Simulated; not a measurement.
# Which axis? Three views of SnPt

SnPt in the trigonal space group P3̄m1, with a = 4.354 Å and c = 5.340 Å. Cell and atoms were relaxed with LDA.

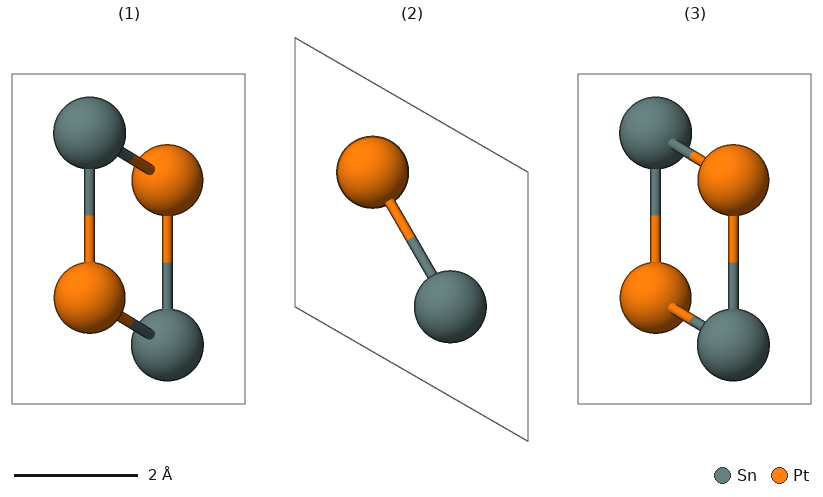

## Questions

1. Which panel looks down c?

## Answers

1. Panel (2). Down c the outline of a hexagonal cell is a rhombus with angles of 60° and 120°, 4.35 Å on a side. The other two show rectangles of 3.77 by 5.34 Å, since a and b make an angle of 120° and so one of them is seen foreshortened.

Atoms that lie behind one another merge in such a view: the 4 balls drawn show at 4 places down a, 4 places down b and 2 places down c.

The structure was constructed for the calculation and doesn't come from an experiment.

The run (cell relaxation, LDA, SnPt, 4 atoms, k-mesh 12×12×8, cutoff 420 eV) took 61 s on 4 threads of Arm Neoverse N1, shared host.
